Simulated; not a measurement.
A series of calculations on SiNH₂OF

### Relaxation

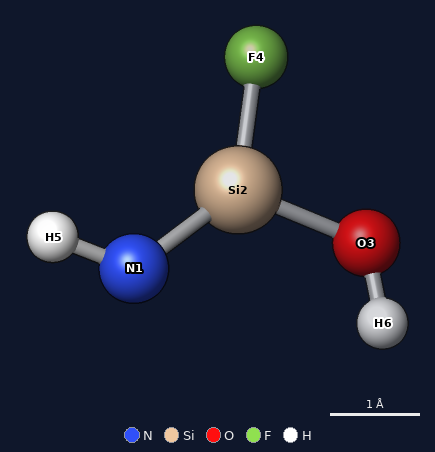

This is the input geometry for a relaxation of SiNH$_{2}$OF. Style: ball-and-stick. Shown at a tilt.

The run was meant to prepare an end point of a later path (torsion) calculation, from a guessed geometry; whether the relaxed structure still is that end point isn't judged here.

These are results of RKS PBE0-D4/def2-TZVP, not measurements.

Input
```yaml
crystal:
  periodic: [false, false, false]
  atoms:
    - { symbol: "N", position_ang: [-0.35164, 1.17237, -0.70046] }
    - { symbol: Si, position_ang: [-0.08335, -0.31017, -0.14217] }
    - { symbol: O, position_ang: [0.6612, -0.57398, 1.25055] }
    - { symbol: F, position_ang: [-0.36802, -1.80974, -0.60894] }
    - { symbol: H, position_ang: [-0.81826, 1.35932, -1.57403] }
    - { symbol: H, position_ang: [0.96006, 0.16219, 1.77505] }
basis:
  gaussian: { orbitals: def2-TZVP }
hamiltonian:
  xc: pbe0
  dispersion: d4
relax:
  f_tol: 0.015
  max_steps: 40
output:
  orbitals: {}
```

Launched with:
```bash
dft run input.yaml --threads 2 --pin off --max-ram 3072MiB --backend cpu --events-out ev --progress --plain --runs-dir out
```

**What does the optimiser find from here?**

Over 6 geometry steps the energy falls by 0.062 eV. The largest force component goes from 1.3 to 0.0081 eV/Å. F4 moves most after the best rigid fit: 0.082 Å. Largest moves by element: F 0.082 Å, H 0.061 Å, N 0.050 Å, O 0.034 Å, Si 0.024 Å. Among the contacts that change: N1–Si2 1.607 → 1.573 Å, Si2–F4 1.596 → 1.576 Å, Si2–O3 1.601 → 1.611 Å, O3–H6 0.952 → 0.961 Å. Among the angles between lasting bonds that change: Si2–O3–H6 119.9° → 114.4°, N1–Si2–F4 137.3° → 133.0°, O3–Si2–F4 100.5° → 104.2°.

Final geometry:

```xyz
6

N    -0.3424    1.1266   -0.6814
Si   -0.0728   -0.3187   -0.1221
O     0.6765   -0.5854    1.2793
F    -0.3984   -1.7615   -0.6674
H    -0.8075    1.3268   -1.5527
H     0.9447    0.2122    1.7444
```

After the run, drawn alike:

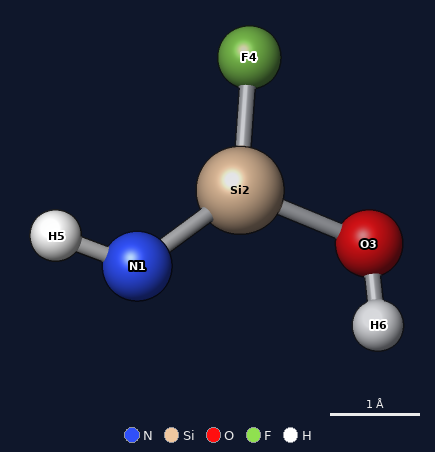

### Relaxation

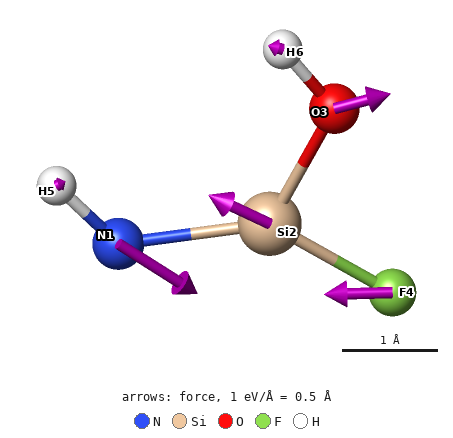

Starting geometry of SiNH2OF with the computed forces as purple arrows. Style: ball-and-stick. Shown at a tilt.

The run was meant to prepare an end point of a later path (torsion) calculation, from a guessed geometry; whether the relaxed structure still is that end point isn't judged here.

The calculation used an electronic-structure code, RKS PBE0-D4/def2-TZVP. Settings: no spin polarisation; force threshold 0.015 eV/Å; at most 40 steps.

Is this structure relaxed? If not, where do the atoms go?

It isn't relaxed: the largest force vector, on N1, is 2.16 eV/Å. The final displacements follow the starting forces only in part (cosine between the two patterns 0.54). The atom that moves furthest after the best rigid fit is H5 (0.23 Å). By element the largest moves are H 0.23 Å, F 0.21 Å, Si 0.15 Å, O 0.14 Å, N 0.10 Å. Near-neighbour distances that change, for instance: N1–Si2 1.607 → 1.573 Å, Si2–F4 1.596 → 1.569 Å, Si2–O3 1.601 → 1.618 Å, O3–H6 0.952 → 0.960 Å. Bond angles that change, for instance: N1–Si2–F4 137.3° → 119.8°, N1–Si2–O3 122.1° → 136.9°, Si2–O3–H6 119.9° → 116.3°. Over 6 accepted moves (7 points after the start) the energy falls by 0.372 eV. The largest force component goes from 1.8 to 0.0012 eV/Å. The line search rejected the trial step at point 5 of the run, counted from 0.

### Path

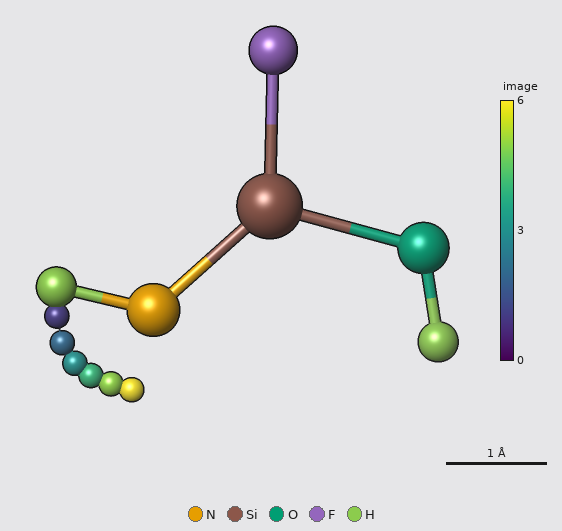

NEB run on SiNH$_{2}$OF. Images are numbered from 0 (start) to 6 (end). The start is drawn whole; smaller spheres mark the moving atoms (H) in the later images, joined by lines and coloured by the number of the image. The picture is a ball-and-stick view, seen face on.

Computed with RKS PBE0-D4/def2-TZVP. Settings: 5 movable images; climbing image; force threshold 0.05 eV/Å; iteration limit 60; starting path through a guess of the saddle point.

**What moves, how far, and at what cost in energy?**

The motion is an in-plane inversion: the angle Si–N–H opens from 125° to 172° on the way and closes on the other side (124° at the end). No bond forms or breaks between the ends. Bond angles that change up to the highest image, for instance: Si–N–H 124.7° → 172.3°, N–Si–O 122.7° → 131.6°. The energy climbs by 0.187 eV to image 3 and then falls by 0.100 eV, so the end point sits at +0.086 eV. The band converged in 18 iterations, with a climbing image at the top. At the top, the vibrational analysis gives one imaginary mode (417i cm⁻¹), as a transition state must have.

Wall time of the runs: PBE0-D4/def2-TZVP relaxation (2 runs, 6 atoms), 20 to 24 s each; PBE0-D4/def2-TZVP vibrational analysis, 54 s; PBE0-D4/def2-TZVP path search (6 atoms), 2.9 min. They ran on 2 threads of Arm Neoverse V1. This isn't a like-for-like benchmark. The hosts were shared with other jobs. The program was a development build.
